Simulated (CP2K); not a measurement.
# C2F3O (SMILES O=[C]C(F)(F)F) at PM3

What is the energy difference between two shapes of C2F3O at PM3? 

Program for the calculation: CP2K 2026.2.

2 further runs of the same task are left out: 1 that didn't finish, 1 set aside as unsound or not needed.

## 1. The system as given

C2F3O has 6 atoms, charge 0, and is taken as a doublet. As SMILES, `O=[C]C(F)(F)F`. Geometry: relaxed at GFN2-xTB.

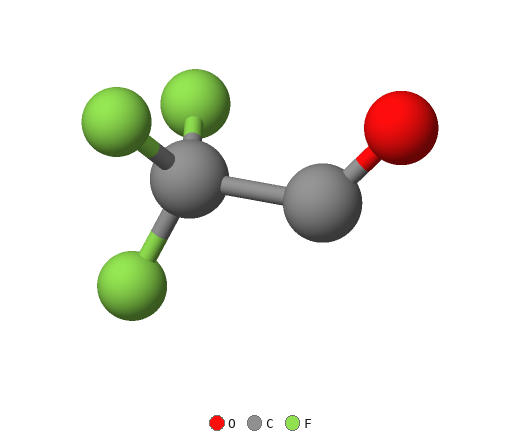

The structure, seen from a chosen angle (oxygen red, carbon grey, fluorine green).

## 2. Energy and forces at PM3

molecule.xyz reads:

```xyz
6

O      0.441660    -1.600460     1.149630
C     -0.250470    -1.068400     0.365230
C     -0.087680     0.336760    -0.243960
F     -0.930940     0.549680    -1.248130
F      1.150670     0.521140    -0.712780
F     -0.323240     1.261290     0.690010
```

job.inp reads:

```
&GLOBAL
   PROJECT job
   RUN_TYPE ENERGY_FORCE
   PRINT_LEVEL MEDIUM
&END

&FORCE_EVAL
   METHOD Quickstep
   &DFT
      MULTIPLICITY 2
      UKS T
      # Quickstep
      &QS
         METHOD PM3
         EPS_DEFAULT 1.0E-10
         &SE
            &COULOMB
               CUTOFF [angstrom] 50
               RC_RANGE [angstrom] 0
            &END
            &EXCHANGE
               CUTOFF [angstrom] 50
               RC_RANGE [angstrom] 0
            &END
         &END
      &END
      &POISSON
         PERIODIC NONE
         POISSON_SOLVER ANALYTIC
      &END
      # self-consistent field
      &SCF
         SCF_GUESS ATOMIC
         EPS_SCF 1.0E-06
         MAX_SCF 30
         &OT
            MINIMIZER DIIS
            PRECONDITIONER FULL_ALL
         &END
         &OUTER_SCF
            EPS_SCF 1.0E-06
            MAX_SCF 10
         &END
      &END
      # extra output
      &PRINT
         &MOMENTS
            PERIODIC F
            REFERENCE COM
            MAX_MOMENT 1
         &END
         &MO_CUBES
            NLUMO 1
            NHOMO -1
            WRITE_CUBE F
         &END
         &HIRSHFELD OFF
         &END
      &END
   &END
   &SUBSYS
      &CELL
         ABC 14.1 14.9 14.4
         PERIODIC NONE
      &END
      &TOPOLOGY
         COORD_FILE_NAME molecule.xyz
         COORD_FILE_FORMAT XYZ
         &CENTER_COORDINATES
         &END
      &END
   &END
   &PRINT
      &FORCES ON
      &END
   &END
&END
```

The run is started by

```
$ OMP_NUM_THREADS=1 cp2k.psmp -i job.inp > job.out 2>&1
```

The log of the run:

```text
CP2K| version string:                                       CP2K version 2026.2
 CP2K| Input file name                                                   job.inp

 GLOBAL| Basis set file name                                           BASIS_SET
 GLOBAL| Potential file name                                           POTENTIAL
 GLOBAL| Coordinate file name                                       molecule.xyz
 GLOBAL| Method name                                                        CP2K
 GLOBAL| Project name                                                        job
 GLOBAL| Run type                                                   ENERGY_FORCE
 GLOBAL| FFT library                                                       FFTW3
 GLOBAL| Diagonalization library                                       ScaLAPACK
 GLOBAL| Global print level                                               MEDIUM
 GLOBAL| Total number of message passing processes                             1
 GLOBAL| Number of threads for this process                                    1
 GLOBAL| CPU model name           Intel(R) Xeon(R) Platinum 8259CL CPU @ 2.50GHz

 CELL| Volume [angstrom^3]:                                          3025.296000
 CELL| Vector a [angstrom]:      14.100     0.000     0.000   |a| =    14.100000
 CELL| Vector b [angstrom]:       0.000    14.900     0.000   |b| =    14.900000
 CELL| Vector c [angstrom]:       0.000     0.000    14.400   |c| =    14.400000
 CELL| Angle (b,c), alpha [degree]:                                    90.000000
 CELL| Angle (a,c), beta  [degree]:                                    90.000000
 CELL| Angle (a,b), gamma [degree]:                                    90.000000
 CELL| Numerically orthorhombic:                                             YES
 CELL| Periodicity                                                          NONE

 GENERATE|  Preliminary Number of Bonds generated:                             0
 GENERATE|  Achieved consistency in connectivity generation.

                                   2008 - 2015

 SEMIEMPIRICAL|                             Coulomb Integral cutoff/taper values
 SEMIEMPIRICAL| Cutoff [a.u.]                                             94.486
 SEMIEMPIRICAL| Taper  [a.u.]                                             94.486
 SEMIEMPIRICAL| Range  [a.u.]                                              0.000

 SEMIEMPIRICAL|                            Exchange Integral cutoff/taper values
 SEMIEMPIRICAL| Cutoff [a.u.]                                             94.486
 SEMIEMPIRICAL| Taper  [a.u.]                                             94.486
 SEMIEMPIRICAL| Range  [a.u.]                                              0.000

 ATOMIC KIND INFORMATION

  1. Atomic kind: O                                     Number of atoms:       1

     Orbital Basis Set                                             Oxygen_STO-6G

       Number of orbital shell sets:                                           2
       Number of orbital shells:                                               2
       Number of primitive Cartesian functions:                               12
       Number of Cartesian basis functions:                                    4
       Number of spherical basis functions:                                    4
       Norm type:                                                              2

     AE Potential information for                                         Oxygen
       Gaussian exponent of the core charge distribution:               3.753049
       Electronic configuration (s p d ...):                       2   4   0   0

  2. Atomic kind: C                                     Number of atoms:       2

     Orbital Basis Set                                             Carbon_STO-6G

       Number of orbital shell sets:                                           2
       Number of orbital shells:                                               2
       Number of primitive Cartesian functions:                               12
       Number of Cartesian basis functions:                                    4
       Number of spherical basis functions:                                    4
       Norm type:                                                              2

     AE Potential information for                                         Carbon
       Gaussian exponent of the core charge distribution:               3.373250
       Electronic configuration (s p d ...):                       2   2   0   0

  3. Atomic kind: F                                     Number of atoms:       3

     Orbital Basis Set                                           Fluorine_STO-6G

       Number of orbital shell sets:                                           2
       Number of orbital shells:                                               2
       Number of primitive Cartesian functions:                               12
       Number of Cartesian basis functions:                                    4
       Number of spherical basis functions:                                    4
       Norm type:                                                              2

     AE Potential information for                                       Fluorine
       Gaussian exponent of the core charge distribution:               3.858025
       Electronic configuration (s p d ...):                       2   5   0   0

 MOLECULE KIND INFORMATION

 All atoms are their own molecule, skipping detailed information

 TOTAL NUMBERS AND MAXIMUM NUMBERS

  Total number of            - Atomic kinds:                                   3
                             - Atoms:                                          6
                             - Shell sets:                                    12
                             - Shells:                                        12
                             - Primitive Cartesian functions:                 72
                             - Cartesian basis functions:                     24
                             - Spherical basis functions:                     24

  Maximum angular momentum of the orbital basis functions:                     1

 MODULE QUICKSTEP: ATOMIC COORDINATES IN ANGSTROM

   Atom Kind Element         X             Y             Z       Z(eff)     Mass
      1    1 O     8      7.381795      6.019125      8.398880   6.0000  15.9994
      2    2 C     6      6.689665      6.551185      7.614480   4.0000  12.0107
      3    2 C     6      6.852455      7.956345      7.005290   4.0000  12.0107
      4    3 F     9      6.009195      8.169265      6.001120   7.0000  18.9984
      5    3 F     9      8.090805      8.140725      6.536470   7.0000  18.9984
      6    3 F     9      6.616895      8.880875      7.939260   7.0000  18.9984

 SCF PARAMETERS         Density guess:                                    ATOMIC
                        --------------------------------------------------------
                        max_scf:                                              30
                        max_scf_history:                                       0
                        max_diis:                                              4
                        --------------------------------------------------------
                        eps_scf:                                        1.00E-06
                        eps_scf_history:                                0.00E+00
                        eps_diis:                                       0.00E+00
                        eps_eigval:                                     1.00E-05
                        --------------------------------------------------------
                        level_shift [a.u.]:                             0.000000
                        --------------------------------------------------------
                        Outer loop SCF in use
                        No variables optimised in outer loop
                        eps_scf                                         1.00E-06
                        max_scf                                               10
                        No outer loop optimization
                        step_size                                       5.00E-01

 PW_GRID| Information for grid number                                          1
 PW_GRID| Cutoff [a.u.]                                                      1.0
 PW_GRID| spherical cutoff:                                                   NO
 PW_GRID|   Bounds   1             -6       5                Points:          12
 PW_GRID|   Bounds   2             -7       7                Points:          15
 PW_GRID|   Bounds   3             -7       7                Points:          15
 PW_GRID| Volume element (a.u.^3)   7.561         Volume (a.u.^3)     20415.7096
 PW_GRID| Grid span                                                    FULLSPACE

 POISSON| Solver                                                        ANALYTIC
 POISSON| Periodicity                                                       NONE

 Extrapolation method: initial_guess

 Spin 1

 Number of electrons:                                                         18
 Number of occupied orbitals:                                                 18
 Number of molecular orbitals:                                                18

 Spin 2

 Number of electrons:                                                         17
 Number of occupied orbitals:                                                 17
 Number of molecular orbitals:                                                17

 Number of orbital functions:                                                 24
 Number of independent orbital functions:                                     24

 SCF WAVEFUNCTION OPTIMIZATION

  ----------------------------------- OT ---------------------------------------
  Minimizer      : DIIS                : direct inversion
                                         in the iterative subspace
                                         using   7 DIIS vectors
                                         safer DIIS on
  Preconditioner : FULL_ALL            : diagonalization, state selective
  Precond_solver : DEFAULT
  stepsize       :    0.15000000                  energy_gap     :    0.08000000
  eps_taylor     :   0.10000E-15                  max_taylor     :             4
  ----------------------------------- OT ---------------------------------------

  Step     Update method      Time    Convergence         Total energy    Change
  ------------------------------------------------------------------------------
     1 OT DIIS     0.15E+00    0.0     0.20228852       -62.6439011049 -6.26E+01
     2 OT DIIS     0.15E+00    0.0     0.12855225       -66.2016992017 -3.56E+00
     3 OT DIIS     0.15E+00    0.0     0.08176669       -67.0380766324 -8.36E-01
     4 OT DIIS     0.15E+00    0.0     0.06038309       -67.3990553834 -3.61E-01
     5 OT DIIS     0.15E+00    0.0     0.04790926       -67.6002949323 -2.01E-01
     6 OT DIIS     0.15E+00    0.0     0.03455700       -67.7510458852 -1.51E-01
[... 22 lines of this table left out ...]
    29 OT SD       0.15E+00    0.0     0.00544074       -67.9687096709 -1.32E-03
    30 OT SD       0.15E+00    0.0     0.00711882       -67.9697962877 -1.09E-03

  Leaving inner SCF loop after reaching    30 steps.

  Core-core repulsion energy [eV]:                           2969.02805215184435
  Core Hamiltonian energy [eV]:                             -3143.69675054787012
  Two-electron integral energy [eV]:                        -3349.76703808115099
  Electronic energy [eV]:                                   -4818.58026958844584

  Total energy [eV]:                                        -1849.55221743660104

  Atomic reference energy [eV]:                              1844.21469594498490
  Heat of formation [kcal/mol]:                              -123.08617941330129

  outer SCF iter =    1 RMS gradient =   0.71E-02 energy =        -67.9697962877

  ----------------------------------- OT ---------------------------------------
  Minimizer      : DIIS                : direct inversion
                                         in the iterative subspace
                                         using   7 DIIS vectors
                                         safer DIIS on
  Preconditioner : FULL_ALL            : diagonalization, state selective
  Precond_solver : DEFAULT
  stepsize       :    0.15000000                  energy_gap     :    0.08000000
  eps_taylor     :   0.10000E-15                  max_taylor     :             4
  ----------------------------------- OT ---------------------------------------

  Step     Update method      Time    Convergence         Total energy    Change
  ------------------------------------------------------------------------------
     1 OT DIIS     0.15E+00    0.1     0.00551626       -67.9701095618 -3.13E-04
     2 OT DIIS     0.15E+00    0.0     0.00489372       -67.9737117235 -3.60E-03
     3 OT DIIS     0.15E+00    0.0     0.00389351       -67.9837688770 -1.01E-02
     4 OT SD       0.15E+00    0.0     0.00405388       -67.9892041760 -5.44E-03
     5 OT SD       0.15E+00    0.0     0.00408348       -67.9912827047 -2.08E-03
     6 OT DIIS     0.15E+00    0.0     0.00410093       -67.9933886924 -2.11E-03
[... 17 lines of this table left out ...]
    24 OT DIIS     0.15E+00    0.0     0.00000174       -68.0273536815 -6.87E-10
    25 OT DIIS     0.15E+00    0.0     0.00000073       -68.0273536833 -1.74E-09

  *** SCF run converged in    25 steps ***

  Core-core repulsion energy [eV]:                           2969.02805215184435
  Core Hamiltonian energy [eV]:                             -3147.83747672420986
  Two-electron integral energy [eV]:                        -3344.61801849686435
  Electronic energy [eV]:                                   -4820.14648597264204

  Total energy [eV]:                                        -1851.11843382079769

  Atomic reference energy [eV]:                              1844.21469594498490
  Heat of formation [kcal/mol]:                              -159.20399011777747

  outer SCF iter =    2 RMS gradient =   0.73E-06 energy =        -68.0273536833
  outer SCF loop converged in   2 iterations or   55 steps

 POPULATION ANALYSIS

 # Atom  Element  Kind  Atomic population (alpha,beta)   Net charge  Spin moment
      1     O        1           3.146363     2.963802    -0.110166     0.182561
      2     C        2           2.215408     1.644165     0.140427     0.571243
      3     C        2           1.950506     1.728669     0.320825     0.221837
      4     F        3           3.551221     3.558054    -0.109275    -0.006834
      5     F        3           3.570452     3.551377    -0.121829     0.019074
      6     F        3           3.566050     3.553932    -0.119983     0.012118
 # Total charge and spin        18.000000    17.000000    -0.000000

 SE_DIPOLE| Dipole type                                             non-periodic
 SE_DIPOLE| Moment [a.u.]           0.05950942       0.20060157      -0.05021071
 SE_DIPOLE| Moment [Debye]          0.15125784       0.50987828      -0.12762290
 SE_DIPOLE| Derivative [a.u.]       0.00000000       0.00000000       0.00000000

 *** WARNING in qs_scf_post_se.F:140 :: Printing of MO cube files not ***
 *** implemented for Semi-Empirical method.                           ***

 ENERGY| Total FORCE_EVAL ( QS ) energy [hartree]            -68.027353683340039

 FORCES| Atomic forces [hartree/bohr]
 FORCES|   Atom     x               y               z               |f|
 FORCES|      1 -2.28229457E-02  2.05400351E-03 -1.76626279E-02   2.89322347E-02
 FORCES|      2  2.87945220E-02 -1.93551043E-02  2.88692236E-02   4.51350932E-02
 FORCES|      3 -6.45792965E-03 -2.40169615E-02  7.67780636E-03   2.60282156E-02
 FORCES|      4 -1.18988504E-02  1.07346771E-02 -1.83293623E-02   2.43471037E-02
 FORCES|      5  1.30102399E-02  1.02167550E-02 -7.14938576E-03   1.80211582E-02
 FORCES|      6 -6.25036206E-04  2.03666302E-02  6.59434596E-03   2.14167153E-02
 FORCES| Sum     3.33066907E-16  1.94289029E-16  1.94289029E-16
 FORCES| Total atomic force                                       4.31775426E-16

 MEMORY| Estimated peak process memory [MiB]                                 188

 -------------------------------------------------------------------------------
 ----                             MULTIGRID INFO                            ----
 -------------------------------------------------------------------------------
 total grid count     :          1332              cutoff [a.u.]            1.00

 -------------------------------------------------------------------------------
 -                                                                             -
 -                                T I M I N G                                  -
 -                                                                             -
 -------------------------------------------------------------------------------
 SUBROUTINE                       CALLS  ASD         SELF TIME        TOTAL TIME
                                MAXIMUM       AVERAGE  MAXIMUM  AVERAGE  MAXIMUM
 CP2K                                 1  1.0    0.006    0.006    1.826    1.826
 qs_forces                            1  2.0    0.000    0.000    1.811    1.811
 qs_energies                          1  3.0    0.000    0.000    1.807    1.807
 scf_env_do_scf                       1  4.0    0.000    0.000    1.801    1.801
 scf_env_do_scf_inner_loop           55  5.0    0.005    0.005    1.759    1.759
 qs_scf_new_mos                      55  6.0    0.001    0.001    1.647    1.647
 qs_scf_loop_do_ot                   55  7.0    0.001    0.001    1.646    1.646
 ot_scf_mini                         55  8.0    0.002    0.002    1.579    1.579
 dbcsr_multiply_generic            2556 11.3    0.086    0.086    1.455    1.455
 ot_mini                             55  9.0    0.001    0.001    1.090    1.090
 qs_ot_get_derivative               110 10.0    0.001    0.001    0.890    0.890
 make_m2s                          5112 12.3    0.047    0.047    0.713    0.713
 qs_ot_get_derivative_diag           81 11.0    0.002    0.002    0.443    0.443
 make_images                       5112 13.3    0.092    0.092    0.442    0.442
 qs_ot_get_p                        114  8.9    0.001    0.001    0.358    0.358
 -------------------------------------------------------------------------------

 -------------------------------------------------------------------------------
```

Wall time 3 s (1 thread of Intel Xeon Platinum 8259CL at 2.50GHz (Skylake/Cascade Lake), shared host); peak memory 0.19 GiB.

[end of part 1 of 2]
